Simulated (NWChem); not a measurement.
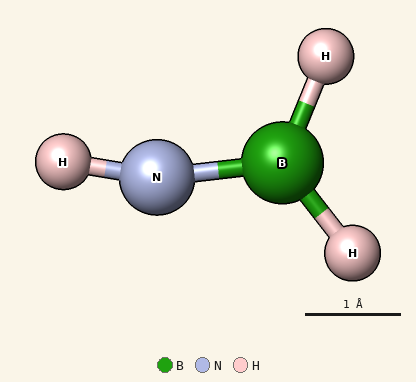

*The structure as given in the input (ball-and-stick view, seen on its broad side).*

BNH3 (charge +1): single-point calculation

BNH3, charge +1, computed with r2SCAN/def2-SVP, RKS (NWChem 7.3.0).

The geometry is that of the parent species in another charge or spin state. The geometry comes from this level: PBE0-D4/def2-TZVP.

**The input**
```
START bh3n
TITLE "BH3N"
memory total 2200 mb
charge 1
GEOMETRY units angstrom noautosym nocenter noautoz
  load bh3n.xyz
END
BASIS spherical bse
  * library def2-SVP
END
DFT
  xc r2scan
  grid fine
  convergence energy 1e-10
  maxiter 100
  mulliken
  print low
END
TASK dft energy
```

**File bh3n.xyz**
```
5
BH3N
B     -0.310800    -0.370100    -0.091600
N      0.531200     0.655200    -0.019800
H     -0.414800    -1.107400     0.862500
H     -0.964100    -0.573100    -1.081900
H      1.208400     1.321700     0.289300
```

Hardware: 1 thread of Intel Xeon (Sapphire Rapids), 16 GiB of memory available, shared host.

Launch command:
```bash
nwchem bh3n.nw > bh3n.out
```

**Log**
```
Northwest Computational Chemistry Package (NWChem) 7.3.0
             --------------------------------------------------------

           Job information
           ---------------

    nwchem branch   = 7.3.0
    use scalapack   = T
    input           = bh3n.nw
    prefix          = bh3n.
    data base       = ./bh3n.db
    status          = startup
    nproc           =        1

           Memory information
           ------------------

    heap     =     72089600 doubles =      550.0 Mbytes
    stack    =     72089597 doubles =      550.0 Mbytes
    global   =    144179200 doubles =     1100.0 Mbytes (distinct from heap & stack)
    total    =    288358397 doubles =     2200.0 Mbytes
    verify   = yes
    hardfail = no

           Directory information
           ---------------------

  0 permanent = .
  0 scratch   = .

                                NWChem Input Module
                                -------------------

                                       BH3N
                                       ----

 Scaling coordinates for geometry "geometry" by  1.889725989
 (inverse scale =  0.529177249)

                             Geometry "geometry" -> ""
                             -------------------------

 Output coordinates in angstroms (scale by  1.889725989 to convert to a.u.)

  No.       Tag          Charge          X              Y              Z
 ---- ---------------- ---------- -------------- -------------- --------------
    1 B                    5.0000    -0.31080000    -0.37010000    -0.09160000
    2 N                    7.0000     0.53120000     0.65520000    -0.01980000
    3 H                    1.0000    -0.41480000    -1.10740000     0.86250000
    4 H                    1.0000    -0.96410000    -0.57310000    -1.08190000
    5 H                    1.0000     1.20840000     1.32170000     0.28930000

      Atomic Mass
      -----------

      B                 11.009310
      N                 14.003070
      H                  1.007825

 Effective nuclear repulsion energy (a.u.)      27.1481377730

            Nuclear Dipole moment (a.u.)
            ----------------------------
        X                 Y               Z
 ---------------- ---------------- ----------------
     3.7679246486     4.4920676475    -0.9953186782

            XYZ format geometry
            -------------------
     5
 geometry
 B                    -0.31080000    -0.37010000    -0.09160000
 N                     0.53120000     0.65520000    -0.01980000
 H                    -0.41480000    -1.10740000     0.86250000
 H                    -0.96410000    -0.57310000    -1.08190000
 H                     1.20840000     1.32170000     0.28930000

 ==============================================================================
                                internuclear distances
 ------------------------------------------------------------------------------
       center one      |      center two      | atomic units |  angstroms
 ------------------------------------------------------------------------------
    2 N                |   1 B                |     2.51082  |     1.32867
    3 H                |   1 B                |     2.28706  |     1.21026
    4 H                |   1 B                |     2.27451  |     1.20362
    5 H                |   2 N                |     1.88818  |     0.99918
 ------------------------------------------------------------------------------
                         number of included internuclear distances:          4
 ==============================================================================

 ==============================================================================
                                 internuclear angles
 ------------------------------------------------------------------------------
        center 1       |       center 2       |       center 3       |  degrees
 ------------------------------------------------------------------------------
    2 N                |   1 B                |   3 H                |   118.81
    2 N                |   1 B                |   4 H                |   121.24
    3 H                |   1 B                |   4 H                |   119.95
    1 B                |   2 N                |   5 H                |   163.94
 ------------------------------------------------------------------------------
                            number of included internuclear angles:          4
 ==============================================================================

 Summary of "ao basis" -> "" (spherical)
 ------------------------------------------------------------------------------
       Tag                 Description            Shells   Functions and Types
 ---------------- ------------------------------  ------  ---------------------
 *                          def2-SVP                  on all atoms

                                 NWChem DFT Module
                                 -----------------

                                       BH3N

                      Basis "ao basis" -> "ao basis" (spherical)
                      -----
  [basis functions not shown]

 Summary of "ao basis" -> "ao basis" (spherical)
 ------------------------------------------------------------------------------
       Tag                 Description            Shells   Functions and Types
 ---------------- ------------------------------  ------  ---------------------
 B                          def2-SVP                 6       14   3s2p1d
 N                          def2-SVP                 6       14   3s2p1d
 H                          def2-SVP                 3        5   2s1p

  Caching 1-el integrals
   Time after variat. SCF:      0.1

     ---------------------------------------------
      Total Density - Mulliken Population Analysis
     ---------------------------------------------

    Atom       Charge   Shell Charges
 -----------   ------   -------------------------------------------------------
    1 B    5     4.71   2.00  1.06  0.17  1.23  0.17  0.08
    2 N    7     7.66   1.99  1.21  0.34  2.97  1.13  0.01
    3 H    1     0.49   0.36  0.11  0.01
    4 H    1     0.53   0.40  0.12  0.01
    5 H    1     0.62   0.51  0.07  0.04
   Time prior to 1st pass:      0.1

           Memory utilization after 1st SCF pass:
           Heap Space remaining (MW):       37.69            37685064
          Stack Space remaining (MW):       72.09            72089212

   convergence    iter        energy       DeltaE   RMS-Dens  Diis-err    time
 ---------------- ----- ----------------- --------- --------- ---------  ------
 d= 0,ls=0.0,diis     1    -80.5338011012 -1.08D+02  5.07D-02  2.40D+00     0.4
 d= 0,ls=0.0,diis     2    -78.9872126455  1.55D+00  4.37D-02  9.17D+00     0.7
 d= 0,ls=0.0,diis     3    -80.8165893850 -1.83D+00  8.95D-03  2.30D-01     1.0
 d= 0,ls=0.0,diis     4    -80.8466164541 -3.00D-02  3.19D-03  3.61D-02     1.3
 d= 0,ls=0.0,diis     5    -80.8523770793 -5.76D-03  2.27D-04  1.78D-04     1.7
  Resetting Diis
 d= 0,ls=0.0,diis     6    -80.8524042380 -2.72D-05  4.58D-05  3.57D-06     2.0
 d= 0,ls=0.0,diis     7    -80.8524045413 -3.03D-07  7.22D-05  1.72D-06     2.3
 d= 0,ls=0.0,diis     8    -80.8524016798  2.86D-06  5.50D-05  2.01D-05     2.7
 d= 0,ls=0.0,diis     9    -80.8524047763 -3.10D-06  1.30D-05  5.85D-07     3.1
 d= 0,ls=0.0,diis    10    -80.8524048997 -1.23D-07  6.26D-07  1.75D-09     3.4
 d= 0,ls=0.0,diis    11    -80.8524049000 -3.16D-10  7.11D-08  1.34D-11     3.7
 d= 0,ls=0.0,diis    12    -80.8524049000 -1.58D-12  1.77D-08  1.11D-12     4.0

         Total DFT energy =      -80.852404900043
      One electron energy =     -157.511405206549
           Coulomb energy =       61.104080467608
    Exchange-Corr. energy =      -11.593217934055
 Nuclear repulsion energy =       27.148137772953

 Numeric. integr. density =       14.000000104373

     Total iterative time =      4.0s

     ---------------------------------------------
      Total Density - Mulliken Population Analysis
     ---------------------------------------------

    Atom       Charge   Shell Charges
 -----------   ------   -------------------------------------------------------
    1 B    5     4.90   1.99  0.87  0.12  1.60  0.28  0.05
    2 N    7     6.78   1.99  1.08  0.43  2.25  1.03  0.01
    3 H    1     0.77   0.63  0.13  0.02
    4 H    1     0.79   0.64  0.13  0.02
    5 H    1     0.75   0.66  0.04  0.05

     -------------------------------------------
      Total Density - Lowdin Population Analysis
     -------------------------------------------

    Atom       Charge   Shell Charges
 -----------   ------   -------------------------------------------------------
    1 B    5     4.93   1.97  0.55  0.25  1.44  0.58  0.14
    2 N    7     6.57   1.97  0.78  0.44  2.03  1.34  0.01
    3 H    1     0.82   0.52  0.26  0.04
    4 H    1     0.84   0.54  0.27  0.04
    5 H    1     0.85   0.54  0.17  0.13

 Task  times  cpu:        4.0s     wall:        4.0s
 Total times  cpu:        4.1s     wall:        4.1s
```

**Key numbers**

- outcome: converged
- total energy: −80.852405 hartree
- wall time: 4.8 s
- peak memory: 0.11 GiB
